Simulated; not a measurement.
## Electronic structure of C5ClO5Re (SMILES [O+]#[C][Re-5]([Cl])([C]#[O+])([C]#[O+])([C]#[O+])[C]#[O+]) in real space

```xyz
12

O     0.7097   -0.5452    2.8010
C     0.4337   -0.3331    1.7114
Re   -0.0336    0.0258   -0.1327
Cl   -0.6283    0.4823   -2.4782
C    -1.2302    1.5598    0.3833
O    -1.9048    2.4233    0.6630
C    -1.6102   -1.2234   -0.0623
O    -2.4983   -1.9230   -0.0329
C     1.5034    1.3054   -0.3593
O     2.3641    2.0260   -0.4968
C     1.1236   -1.4777   -0.8045
O     1.7710   -2.3202   -1.1920
```

Geometry: PBE0-D4/def2-TZVP; core potentials replace the inner electrons of Re.

These are results of RKS PBE0-D4/def2-TZVPP, not measurements.

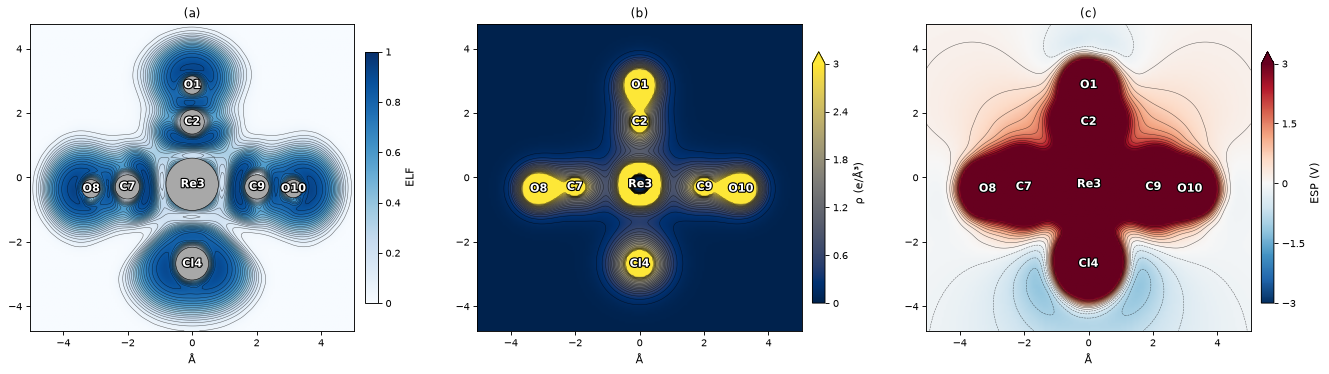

Figure 1. (a) ELF; (b) electron density; (c) molecular electrostatic potential on the plane of atoms C7, Re3 and C9. Grey discs cover the atomic cores in the ELF map.

Q: What do the fields say about this system?

A:
- The section cuts through O, C, Re and Cl sites.
- C–O (1.13 Å): ρ at the midpoint is about 4.1 e/Å³; the ELF peaks at about 0.85 between the atoms: a multiple bond.
- C–Re (1.94 Å): ρ is about 1 e/Å³ halfway; the ELF peaks at about 0.90 in the valence shell of C, 0.6 Å from its nucleus, and is about 0.25 at the midpoint.
- Re–Cl (2.46 Å): the density is about 0.5 e/Å³ at the midpoint; the ELF peaks at about 0.85 in the valence shell of Cl, 0.9 Å from its nucleus, and is about 0.35 at the midpoint.
- C–Re (2.01 Å): the density is about 0.87 e/Å³ at the midpoint; the ELF peaks at about 0.90 in the valence shell of C, 0.6 Å from its nucleus, and is about 0.20 at the midpoint.
- The ELF also peaks beside O8, O10 and O1, away from the bonds: lone-pair regions.
- In this plane, outside the dense part of the molecule, the potential is most negative (−1.2 V) near Cl4.

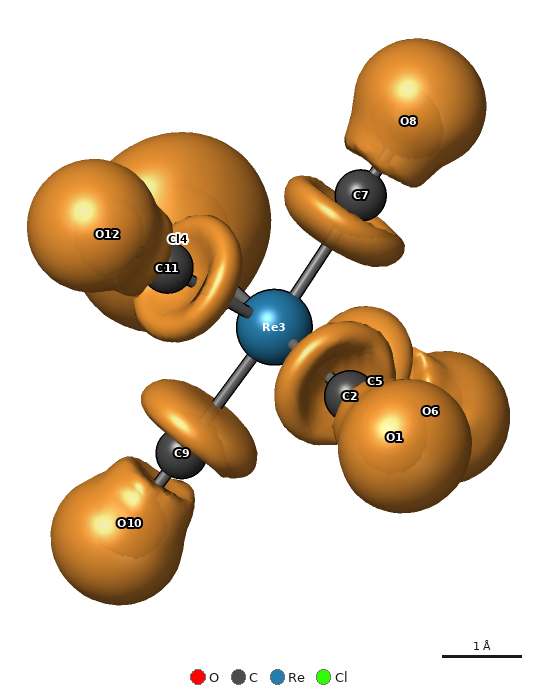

Figure 2. Isosurface of the electron localisation function at 0.75 (orange), seen at a tilt. Only the valence region is drawn (cores and ρ < 0.01 e/Å³ removed).

Q: Identify the bonds, lone pairs and shells in this picture.

A: The ELF exceeds this value in five lobes of the valence shell of C pointing towards Re (polar bonds), five regions on O in which the atom's valence shell and bonds are merged and one region wrapped around Cl (its valence shell).

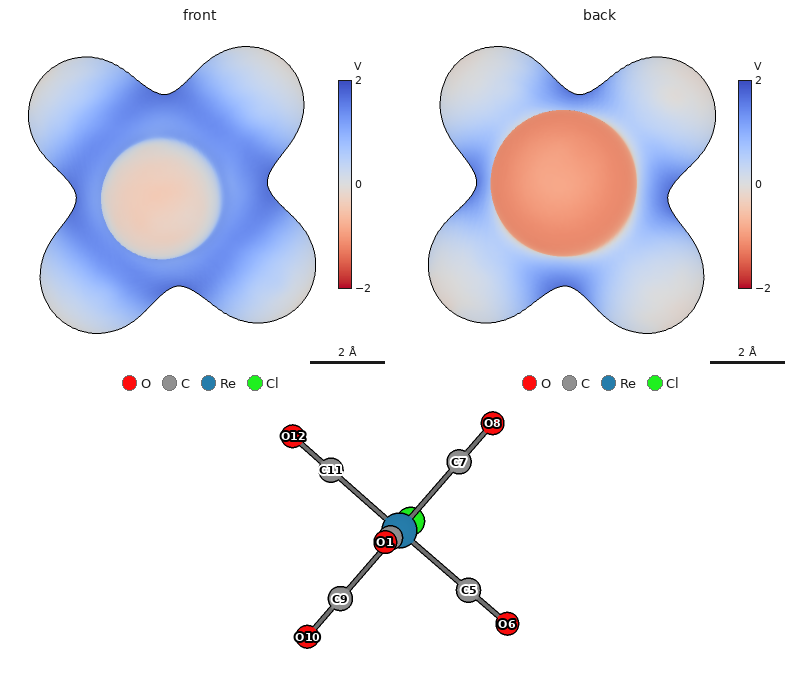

Figure 3. The electrostatic potential painted on the density surface at 0.002 e/bohr³, seen from the front and from behind; red is negative and blue positive. The bare structure is drawn below in the same view.

Q: Describe the electrostatic potential map.

A: The most negative region (about −1.1 V) lies over Cl4, the most positive (about +1.6 V) over the C and Re atoms.

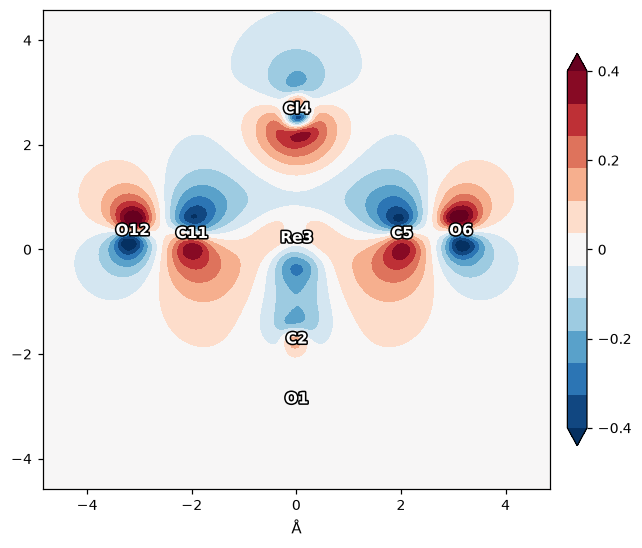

Figure 4. The LUMO on the plane of atoms C5, Re3 and C11 (values in Å⁻³ᐟ²; the overall sign is arbitrary).

Q: Describe this orbital and give its energy.

A: By Hirshfeld shares it lies mainly on C5 (about 10 %), C7 (about 10 %), C9 (about 10 %), C11 (about 10 %), Re3 (about 10 %) and Cl4 (about 10 %). Its energy is −2.53 eV.

Run time: the PBE0-D4/def2-TZVPP single point behind this (12 atoms in its input) took 2.7 s on one NVIDIA H100 GPU, with 4 threads of AMD EPYC 7R13. Command: `dft run in.yaml --threads 4 --pin off --events-out ev --progress --plain --max-ram 46080MiB --backend cuda --devices 0, --max-vram 37GiB`. The host and GPU were shared, and the program was a development build.
